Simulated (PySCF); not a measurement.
# One shape, several levels: CH5O+ (SMILES C[OH2+])

We compute a comparison of 6 runs (B3LYP/STO-3G, PBE/STO-3G, UPBE0/STO-3G, wB97X-V/STO-3G, NEVPT2(2,2)/STO-3G, UCCSD(T)/STO-3G) of CH5O+. Input form: a Python script.

Program for the calculation: PySCF 2.14.0.

1 further run of the same task is left out (set aside as unsound or not needed).

## Step 1: The molecule

The species is CH5O+ (7 atoms), meant as a singlet with charge +1. As SMILES, `C[OH2+]`. The O2–H7 distance was set to 1.169 Å, away from the relaxed value.

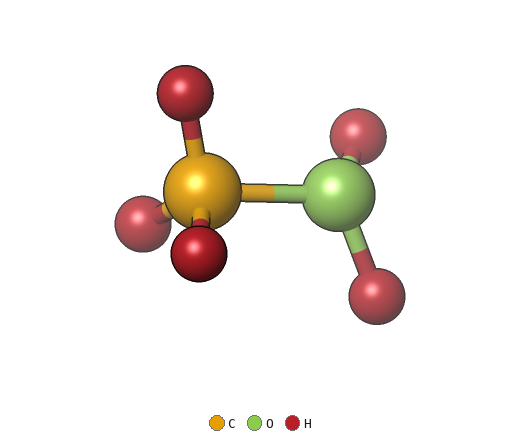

The structure, seen from a chosen angle (carbon amber, oxygen green, hydrogen red).

## Step 2: The energy at B3LYP/STO-3G (run 1)

calc.py

```python
from pyscf import gto, dft

molecule = gto.M(
    atom=[
    ('C', (-0.503593, -0.427239, -0.349721)),
    ('O', (0.115907, 0.525061, 0.626579)),
    ('H', (-0.206793, -1.413339, -0.005021)),
    ('H', (-1.574093, -0.276239, -0.246621)),
    ('H', (-0.133493, -0.193739, -1.344821)),
    ('H', (-0.134493, 1.456761, 0.493579)),
    ('H', (1.276200, 0.426900, 0.726300)),
],
    charge=1,
    max_memory=1860,
    verbose=3,
    basis='sto-3g',
)

calc0 = dft.RKS(molecule)
calc0.xc = 'b3lyp'
calc0.grids.level = 5
calc0.conv_tol = 1e-10
calc0.kernel()
if not calc0.converged:
    calc0 = calc0.newton().run(calc0.mo_coeff, calc0.mo_occ)

etot = calc0.e_tot
print('E(%s) = %.9f' % ('B3LYP', etot))
```

Command:

```sh
$ OMP_NUM_THREADS=1 python calc.py
```

Output:

```text
converged SCF energy = -114.534542923656
E(B3LYP) = -114.534542924
```

It took 2.6 s on 1 thread of Arm Neoverse V1, shared host; peak memory 0.19 GiB.

## Step 3: The energy at PBE/STO-3G (run 2)

calc.py

```python
from pyscf import gto, dft

mol = gto.M(
    atom='''
C     -0.951653    -0.807365    -0.660877
O      0.219032     0.992221     1.184063
H     -0.390782    -2.670824    -0.009488
H     -2.974605    -0.522016    -0.466046
H     -0.252265    -0.366114    -2.541343
H     -0.254155     2.752879     0.932729
H      2.411668     0.806724     1.372508
''',
    spin=0,
    charge=1,
    unit='bohr',
    max_memory=1860,
    basis='sto-3g',
    verbose=3,
)

mf = dft.RKS(mol, xc='pbe')
mf.grids.level = 5
mf.conv_tol = 1e-10
mf.kernel()
if not mf.converged:
    mf = mf.newton().run(mf.mo_coeff, mf.mo_occ)

e_final = mf.e_tot
print(f'total energy: {e_final:.8f} hartree')
```

Command:

```sh
$ OMP_NUM_THREADS=1 python calc.py
```

Output:

```text
converged SCF energy = -114.393386368229
total energy: -114.39338637 hartree
```

It took 2.5 s on 1 thread of Arm Neoverse V1, shared host; peak memory 0.19 GiB.

Run 3 isn't shown in full; the table further down has it.

## Step 4: A single-point energy at wB97X-V/STO-3G (run 4)

job.py

```python
from pyscf import gto, dft

mol = gto.Mole()
mol.atom = [
    ('C', (-0.503593, -0.427239, -0.349721)),
    ('O', (0.115907, 0.525061, 0.626579)),
    ('H', (-0.206793, -1.413339, -0.005021)),
    ('H', (-1.574093, -0.276239, -0.246621)),
    ('H', (-0.133493, -0.193739, -1.344821)),
    ('H', (-0.134493, 1.456761, 0.493579)),
    ('H', (1.276200, 0.426900, 0.726300)),
]
mol.verbose = 4
mol.charge = 1
mol.max_memory = 1860
mol.spin = 0
mol.basis = 'sto-3g'
mol.build()

mf = dft.RKS(mol)
mf.xc = 'wb97x-v'
mf.grids.level = 5
mf.conv_tol = 1e-10
mf.nlcgrids.level = 1
mf.kernel()
if not mf.converged:
    mf = mf.newton().run(mf.mo_coeff, mf.mo_occ)

e_tot = mf.e_tot
print('Final energy', e_tot)
```

Command:

```sh
$ OMP_NUM_THREADS=1 python job.py
```

Output:

```text
PySCF version 2.14.0

[... 84 lines left out ...]
converged SCF energy = -114.513492659415
Final energy -114.51349265941482
```

Wall time 22 s (1 thread of Arm Neoverse V1, shared host); peak memory 0.19 GiB.

Run 5 isn't shown in full; the table further down has it.

## Step 5: The energy at UCCSD(T)/STO-3G (run 6)

input.py

```python
from pyscf import gto, scf, cc

mol = gto.M(
    atom=[
    ('C', (-0.503593, -0.427239, -0.349721)),
    ('O', (0.115907, 0.525061, 0.626579)),
    ('H', (-0.206793, -1.413339, -0.005021)),
    ('H', (-1.574093, -0.276239, -0.246621)),
    ('H', (-0.133493, -0.193739, -1.344821)),
    ('H', (-0.134493, 1.456761, 0.493579)),
    ('H', (1.276200, 0.426900, 0.726300)),
],
    basis='sto-3g',
    verbose=3,
    max_memory=1860,
    charge=1,
)

hf = scf.UHF(mol)
hf.conv_tol = 1e-10
hf.kernel()
if not hf.converged:
    hf = hf.newton().run(hf.mo_coeff, hf.mo_occ)
for _ in range(3):
    mo, _, stable, _ = hf.stability(return_status=True)
    if stable:
        break
    hf.kernel(hf.make_rdm1(mo, hf.mo_occ))

mycc = cc.CCSD(hf, frozen=2)
mycc.kernel()
e_t = mycc.ccsd_t()
e_final = mycc.e_tot + e_t
print('E = %.10f Eh' % e_final)
```

Command:

```sh
$ OMP_NUM_THREADS=1 python input.py
```

Output:

```text
converged SCF energy = -113.902445120674  <S^2> = 2.6840752e-12  2S+1 = 1
<class 'pyscf.scf.uhf.UHF'> wavefunction is stable in the internal stability analysis
E(UCCSD) = -114.0411428984668  E_corr = -0.1386977777926028
UCCSD(T) correction = -0.00118211908198429
E = -114.0423250175 Eh
```

Wall time 0.86 s (1 thread of Arm Neoverse V1, shared host); peak memory 0.12 GiB.

## Step 6: All runs side by side

| run | level | follow instability | nlc grid | energy (Eh) | HOMO energy (eV) | LUMO energy (eV) | HOMO–LUMO gap (eV) | wall time |
| --- | --- | --- | --- | --- | --- | --- | --- | --- |
| 1 | B3LYP/STO-3G | – | – | -114.534543 | -15.64 | -5.07 | 10.57 | 2.6 s |
| 2 | PBE/STO-3G | – | – | -114.393386 | -13.93 | -6.25 | 7.68 | 2.5 s |
| 3 | UPBE0/STO-3G | yes | – | -114.419136 | -15.94 | -4.64 | 11.30 | 11 s |
| 4 | wB97X-V/STO-3G | – | 1 | -114.513493 | -18.52 | -2.04 | 16.48 | 22 s |
| 5 | NEVPT2(2,2)/STO-3G | – | – | -114.015095 | -20.69 | 1.10 | 21.79 | 0.94 s |
| 6 | UCCSD(T)/STO-3G | yes | – | -114.042325 | -20.69 | 1.10 | 21.79 | 0.86 s |

## Step 7: Summary of results

| quantity | value |
| --- | --- |
| run 6: total energy | -114.04233 Eh |
| run 6: HOMO energy (Hartree–Fock orbitals) | -20.69 eV |
| run 6: LUMO energy (Hartree–Fock orbitals) | 1.10 eV |
| run 6: HOMO–LUMO gap (Hartree–Fock orbitals) | 21.79 eV |
| run 6: correlation energy (2 core orbitals frozen) | -139.9 mEh |
| run 6: (T) correction | -1.18 mEh |
| run 6: T1 diagnostic | 0.009 |

What this shows: Over runs 1, 2, 3, 4 the HOMO–LUMO gap runs from 7.68 eV (PBE/STO-3G) to 16.48 eV (wB97X-V/STO-3G). Totals of different functionals can't be ranked against each other. In runs 1, 2, 3, 4, 5, 6 the basis is minimal, so the values are rough. All runs together took 40 s, the longest 22 s.
